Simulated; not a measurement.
**NaHO: a short molecular-dynamics run**

A trajectory of NaHO, a slab with 6 atoms that was not relaxed first: 30 steps of 0.25 fs at constant energy, with velocities drawn for 300 K.

Program: an electronic-structure code. Level of theory: DFT PBE, plane waves, PAW, scalar-relativistic, no spin polarisation. These are calculated values, not measurements.

### Step 1. The structure to begin with

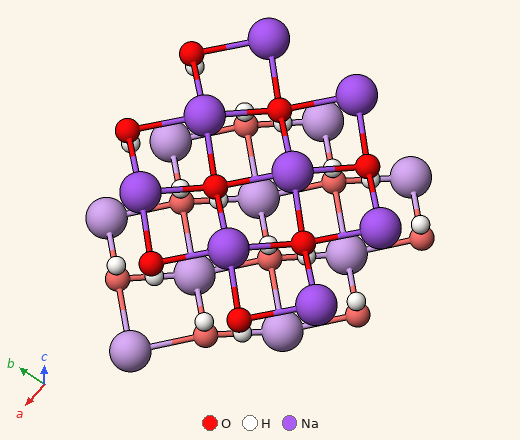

Start, viewed from above, slightly tilted; oxygen red, hydrogen white, sodium purple. Each atom of the cell is drawn once, with copies of the slab's atoms added to fill out the patch; deeper layers are paler.

Coordinates:

```
CELL_PARAMETERS angstrom
3.39991 0.00000 0.00000
-0.08944 -3.37948 0.00000
0.00000 0.00000 15.77290
ATOMIC_POSITIONS crystal
O 0.74443 0.27229 0.08160
O 0.85842 0.80633 0.26793
H 0.76081 0.27494 0.13518
H 0.82624 0.79436 0.21400
Na 0.35262 0.29813 0.28594
Na 0.24575 0.76186 0.06272
```

### Step 2. Molecular dynamics

input.yaml reads:

```yaml
crystal:
  lattice:
    - [3.399914, 0.0, 0.0]
    - [-0.089436, -3.379484, 0.0]
    - [0.0, 0.0, 15.772895]
  atoms:
    - { symbol: O, position: [0.744428, 0.272292, 0.081598] }
    - { symbol: O, position: [0.858416, 0.806333, 0.267927] }
    - { symbol: H, position: [0.760809, 0.274943, 0.135181] }
    - { symbol: H, position: [0.826235, 0.794359, 0.213996] }
    - { symbol: Na, position: [0.352616, 0.298127, 0.285944] }
    - { symbol: Na, position: [0.245749, 0.761861, 0.062722] }
kpoints:
  mp_grid: { grid: [4, 4, 1] }
magnetization:
  spin_polarized: false
scf:
  occupations: { method: fermi_dirac, width: 0.05 }
hamiltonian:
  pseudopotentials: { kind: paw }
  xc: pbe
basis:
  ecutwfc: 420
md:
  timestep: 0.25
  n_steps: 30
  ensemble: nve
  temperature: 300.0
  initial_velocities: maxwell_boltzmann
  seed: 5050
```

The run is started by

```sh
> dft run input.yaml --threads 2 --pin off --max-ram 2560MiB --backend cpu --events-out ev --progress --plain --runs-dir out
```

The program printed, cut to the lines that bear on the results:

```text
Warning: md: disabling space-group detection — thermal motion breaks the input geometry's symmetry, so no spatial operation reduces the k-mesh or symmetrises the density; time reversal is kept, so that k and −k are solved as one point where they differ and the mesh holds both, and exact [...]
Warning: RAYON_NUM_THREADS=2 ignored (pool sized by the plan → 2); use --threads N
[...]
Pseudopotentials: kind: paw
Pseudopotential: O, paw, valence charge 6, recommended cutoff 420 eV (normal), O.paw
Pseudopotential: H, paw, valence charge 1, recommended cutoff 420 eV (normal), H.paw
Pseudopotential: Na, paw, valence charge 9, recommended cutoff 420 eV (normal), Na.paw
Functional definition: PBE
[...]
Crystal: 6 atoms, lattice volume = 181.230 Å³
Basis set: ecut = 420 eV, 3535 PW (Γ), exchange–correlation on 48×48×216 points (8 copies of the dense FFT grid, shifted against one another)
Bands: 22, of which v1, the nominal top of the filled ones, is band 16 counted from 1 (15 counted from 0)
Symmetry: 1 space group operations
k-points: 10 of 16 (time reversal used)
[...]
SCF iter   1: F=—  HF=-4141.090445 eV  |F-HF|=—  |Δ(HF+E_count)|=         —  Δρ=1.77e-3  dr2=4.24e-2  ethr=1.77e-3  ⟨swp⟩=6.1  Hψ=1076  notcnv=0
[...]
md step     0: t =     0.00 fs  T =   300.0 K  F+E_penalty+E_count = -4141.06967809 eV  E_kin = 0.193890 eV  conserved = -4140.87578809 eV  (8 SCF iters)
[...]
md step     7: t =     1.75 fs  T =  1675.7 K  F+E_penalty+E_count = -4141.96701479 eV  E_kin = 1.083030 eV  conserved = -4140.88398469 eV  (3 SCF iters)
[...]
md step    14: t =     3.50 fs  T =   602.8 K  F+E_penalty+E_count = -4141.26863852 eV  E_kin = 0.389574 eV  conserved = -4140.87906421 eV  (3 SCF iters)
[...]
md step    21: t =     5.25 fs  T =   294.8 K  F+E_penalty+E_count = -4141.06911234 eV  E_kin = 0.190500 eV  conserved = -4140.87861238 eV  (3 SCF iters)
[...]
md step    28: t =     7.00 fs  T =  1430.1 K  F+E_penalty+E_count = -4141.80609811 eV  E_kin = 0.924298 eV  conserved = -4140.88180002 eV  (2 SCF iters)
md step    29: t =     7.25 fs  T =  1564.4 K  F+E_penalty+E_count = -4141.89384447 eV  E_kin = 1.011065 eV  conserved = -4140.88277976 eV  (3 SCF iters)
[...]
md step    30: t =     7.50 fs  T =  1640.5 K  F+E_penalty+E_count = -4141.94400789 eV  E_kin = 1.060238 eV  conserved = -4140.88377039 eV  (7 SCF iters)
SCF converged after 7 iterations
Free energy (F): -4141.944008 eV
[...]
E sigma→0 (E₀):  -4141.944008 eV
Fermi energy:    -0.546932 eV
[...]
--- Forces (eV/Å), atoms counted from 1 ---
  atom   1  O     -0.08536172     0.23656831     0.34664110
  atom   2  O     -0.10008674    -0.14341389    -0.45174445
  atom   3  H     -0.01618419    -0.20936682    -0.59348509
  atom   4  H      0.00261405     0.21111591     0.53529068
  atom   5  Na     0.05835689     0.02166693     0.03538021
  atom   6  Na     0.14064680    -0.11657030     0.12792165
[...]
--- MD trajectory: 30 steps, t = 0.0 → 7.5 fs ---
  final state: T = 1640.5 K   F+E_penalty+E_count = -4141.94400789 eV   E_kin = 1.060238 eV
  conserved energy: peak-to-peak 8.970e-3 eV (1.495e-3 eV/atom) over 7.5 fs
```

It took 30 s on 2 threads of Arm Neoverse V1, shared host; peak memory 0.37 GiB.

### Step 3. Frames and traces

One step in 2; energies are changes from step 0; msd is the mean square displacement from the start, the centre of mass held:

```
time (fs)  T (K)  potential energy change (meV/atom)  total energy change (meV/atom)  msd H (Å²)  msd O (Å²)  msd Na (Å²)
      0.0    300                                 0.0                            0.00       0.000       0.000        0.000
      0.5    737                               -47.8                           -0.73       0.000       0.000        0.000
      1.0   1315                              -110.7                           -1.38       0.003       0.000        0.000
      1.5   1647                              -146.5                           -1.47       0.010       0.000        0.000
      2.0   1623                              -143.7                           -1.21       0.021       0.000        0.000
      2.5   1345                              -113.4                           -0.91       0.035       0.000        0.000
      3.0    964                               -72.2                           -0.68       0.051       0.001        0.000
      3.5    603                               -33.2                           -0.55       0.065       0.001        0.000
      4.0    337                                -4.5                           -0.48       0.075       0.001        0.000
      4.5    207                                 9.6                           -0.45       0.080       0.001        0.001
      5.0    228                                 7.3                           -0.46       0.080       0.001        0.001
      5.5    397                               -11.0                           -0.49       0.074       0.001        0.001
      6.0    694                               -43.0                           -0.58       0.063       0.001        0.001
      6.5   1068                               -83.5                           -0.74       0.050       0.001        0.001
      7.0   1430                              -122.7                           -1.00       0.036       0.002        0.001
      7.5   1640                              -145.7                           -1.33       0.024       0.002        0.002
```

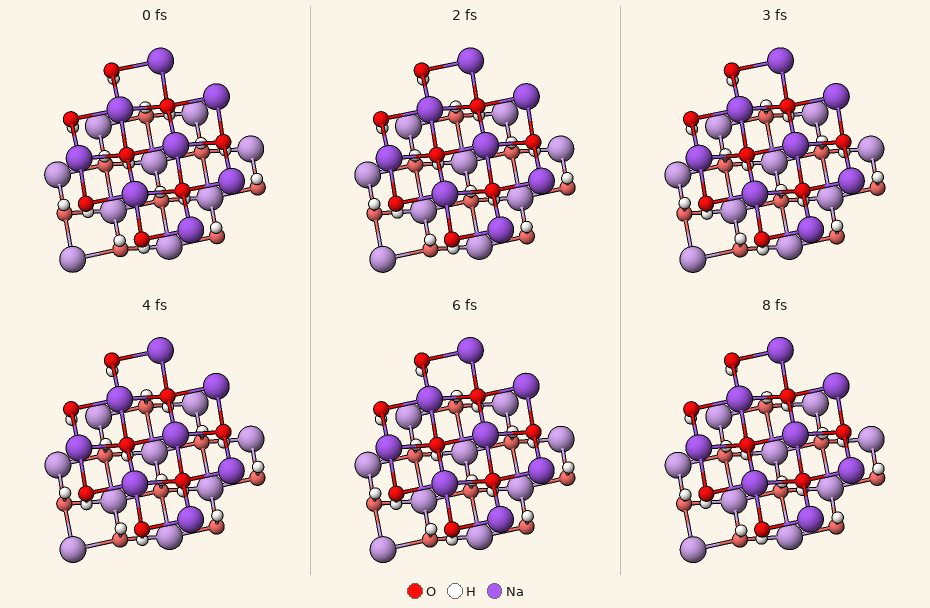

Six frames of the run, seen from above, slightly tilted. Each atom of the cell is drawn once, with copies of the slab's atoms added to fill out the patch; deeper layers are paler. Atoms are followed across the cell's faces. Sticks are the contacts of the first frame, kept unless stretched by 40 %.

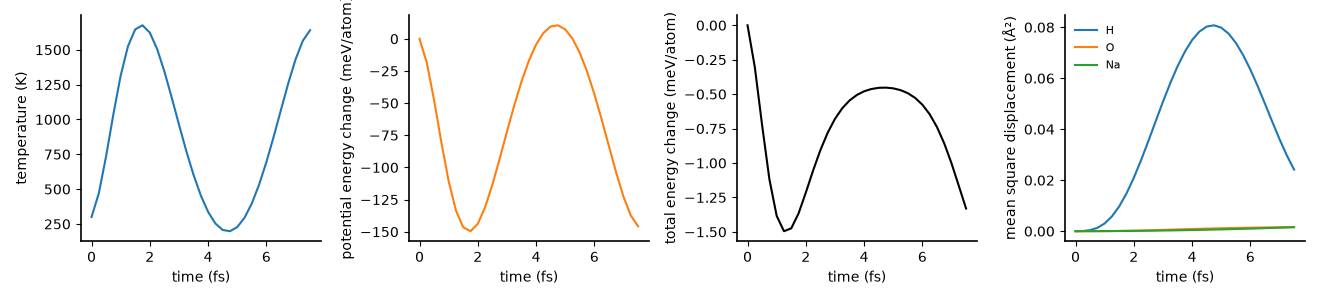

Traces against time; each panel has its own scale.

### Step 4. Frames from the trajectory

Positions (Å) and forces (eV/Å):

```xyz
6
Lattice="3.400 0.000 0.000 -0.089 -3.379 0.000 0.000 0.000 15.773" Properties=species:S:1:pos:R:3:forces:R:3 pbc="T T T" time_fs=1.0 T=1315 dE=-0.6644
O     2.511   -0.922    1.284   -0.272    0.012   -3.759
O     2.848   -2.721    4.232    0.435   -0.043    4.195
H     2.565   -0.909    2.193    0.254    0.046    3.618
H     2.745   -2.703    3.335   -0.462    0.113   -4.115
Na    1.169   -1.012    4.510   -0.011   -0.042    0.007
Na    0.767   -2.571    0.986    0.056   -0.086    0.055
6
Lattice="3.400 0.000 0.000 -0.089 -3.379 0.000 0.000 0.000 15.773" Properties=species:S:1:pos:R:3:forces:R:3 pbc="T T T" time_fs=2.0 T=1623 dE=-0.8624
O     2.515   -0.924    1.279    0.023    0.147    1.389
O     2.849   -2.717    4.241   -0.130    0.011   -0.644
H     2.570   -0.888    2.289   -0.041   -0.109   -1.591
H     2.747   -2.719    3.256    0.079    0.078    0.760
Na    1.165   -1.017    4.510   -0.003   -0.039   -0.013
Na    0.766   -2.568    0.983    0.072   -0.088    0.098
6
Lattice="3.400 0.000 0.000 -0.089 -3.379 0.000 0.000 0.000 15.773" Properties=species:S:1:pos:R:3:forces:R:3 pbc="T T T" time_fs=2.8 T=1158 dE=-0.5595
O     2.518   -0.925    1.276    0.110    0.275    3.234
O     2.851   -2.714    4.248   -0.335   -0.056   -2.690
H     2.574   -0.873    2.354   -0.127   -0.249   -3.467
H     2.749   -2.732    3.198    0.264    0.156    2.824
Na    1.163   -1.021    4.509    0.001   -0.034   -0.028
Na    0.765   -2.566    0.981    0.086   -0.092    0.127
6
Lattice="3.400 0.000 0.000 -0.089 -3.379 0.000 0.000 0.000 15.773" Properties=species:S:1:pos:R:3:forces:R:3 pbc="T T T" time_fs=3.8 T=455 dE=-0.1031
O     2.522   -0.926    1.273    0.139    0.404    4.151
O     2.852   -2.710    4.255   -0.427   -0.166   -3.850
H     2.578   -0.855    2.412   -0.155   -0.384   -4.405
H     2.753   -2.746    3.146    0.333    0.269    3.989
Na    1.159   -1.026    4.509    0.007   -0.024   -0.038
Na    0.764   -2.563    0.978    0.104   -0.099    0.152
6
Lattice="3.400 0.000 0.000 -0.089 -3.379 0.000 0.000 0.000 15.773" Properties=species:S:1:pos:R:3:forces:R:3 pbc="T T T" time_fs=4.8 T=198 dE=0.0630
O     2.526   -0.927    1.273    0.129    0.489    4.307
O     2.853   -2.706    4.260   -0.425   -0.256   -4.118
H     2.581   -0.841    2.428   -0.156   -0.470   -4.571
H     2.761   -2.758    3.130    0.317    0.356    4.255
Na    1.156   -1.031    4.509    0.016   -0.013   -0.037
Na    0.764   -2.560    0.975    0.119   -0.106    0.163
6
Lattice="3.400 0.000 0.000 -0.089 -3.379 0.000 0.000 0.000 15.773" Properties=species:S:1:pos:R:3:forces:R:3 pbc="T T T" time_fs=5.5 T=397 dE=-0.0658
O     2.529   -0.928    1.274    0.108    0.524    4.122
O     2.854   -2.703    4.262   -0.390   -0.301   -3.958
H     2.582   -0.833    2.411   -0.153   -0.509   -4.394
H     2.769   -2.765    3.145    0.281    0.400    4.094
Na    1.153   -1.035    4.508    0.026   -0.003   -0.028
Na    0.763   -2.557    0.973    0.127   -0.111    0.164
6
Lattice="3.400 0.000 0.000 -0.089 -3.379 0.000 0.000 0.000 15.773" Properties=species:S:1:pos:R:3:forces:R:3 pbc="T T T" time_fs=6.5 T=1068 dE=-0.5010
O     2.533   -0.929    1.278    0.051    0.495    3.181
O     2.854   -2.700    4.263   -0.291   -0.302   -3.042
H     2.582   -0.827    2.353   -0.125   -0.482   -3.455
H     2.782   -2.771    3.199    0.189    0.395    3.167
Na    1.150   -1.040    4.508    0.041    0.010   -0.004
Na    0.763   -2.554    0.970    0.135   -0.115    0.153
6
Lattice="3.400 0.000 0.000 -0.089 -3.379 0.000 0.000 0.000 15.773" Properties=species:S:1:pos:R:3:forces:R:3 pbc="T T T" time_fs=7.5 T=1640 dE=-0.8743
O     2.538   -0.929    1.284   -0.085    0.237    0.347
O     2.855   -2.697    4.262   -0.100   -0.143   -0.452
H     2.581   -0.825    2.263   -0.016   -0.209   -0.593
H     2.796   -2.774    3.282    0.003    0.211    0.535
Na    1.147   -1.045    4.508    0.058    0.022    0.035
Na    0.762   -2.551    0.967    0.141   -0.117    0.128
```

### Step 5. Outcome

| quantity | value |
| --- | --- |
| length | 30 steps of 0.25 fs |
| temperature, first and last step | 300 and 1640 K |
| temperature, second half | mean 715 K, from 198 to 1640 K |
| potential energy, second half | -45 meV/atom from the start |
| largest change of the total energy | 1.49 meV/atom |
| mean square displacement, second half | H 0.062, O 0.001, Na 0.001 Å² |
| bonds among non-metal atoms formed or broken | 0 |

In words: The temperature starts at 300 K and averages 715 K in the second half, where it ranges from 198 to 1640 K; the start was no minimum (force components up to 9.3 eV/Å), and the potential energy that it sheds (45 meV/atom) turns into motion. The total energy strays from its start by at most 1.49 meV/atom, 1.5 % of the mean kinetic energy, which is good for a step of 0.25 fs. No atom gets farther than 0.31 Å from its start, with the drift of the whole removed, against a typical spacing of 2.3 Å. Averages from a run of 8 fs with 6 atoms are rough. The nuclei move classically, without zero-point motion, which matters most for hydrogen.
